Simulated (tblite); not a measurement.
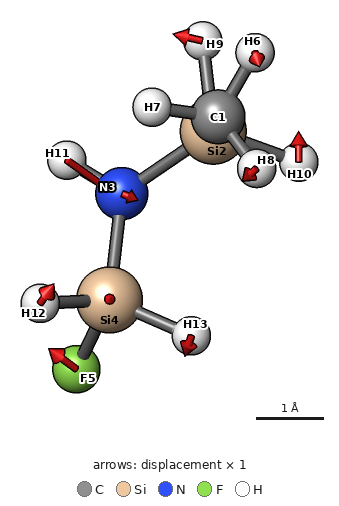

A relaxation of CH$_{8}$FNSi$_{2}$. The starting structure is drawn; red arrows show the displacements, at their true length. The two geometries are superimposed by the best rigid fit.

Style: ball-and-stick. Shown from a free direction.

The calculation used tblite 0.8.0, GFN2-xTB geometry optimisation, gas phase. 

Atoms of which element are displaced furthest, and by how much?

Hydrogen: up to 1.11 Å, against 0.63 Å for fluorine.

What happened in the run?

Over 110 geometry steps the energy falls by 40.9 kJ/mol. The largest move after the best rigid fit is that of H11, 1.11 Å. By element the largest moves are H 1.11 Å, F 0.63 Å, N 0.28 Å, Si 0.23 Å, C 0.05 Å. Near-neighbour distances that change, for instance: Si4–F5 1.695 → 1.610 Å, C1–H6 1.131 → 1.086 Å, N3–Si4 1.751 → 1.721 Å, C1–Si2 1.862 → 1.891 Å. Bond angles that change, for instance: Si2–N3–Si4 116.9° → 130.9°, C1–Si2–N3 114.1° → 107.4°, C1–Si2–H9 105.6° → 112.2°. Among other motions, groups turn about C1–Si2 by about 25°.

Run time: the GFN2-xTB geometry optimisation behind this (13 atoms in its input) took 0.96 s (wall time) on one thread of Arm Neoverse N1, with a peak memory of 0.18 GiB. The host was shared with other jobs.
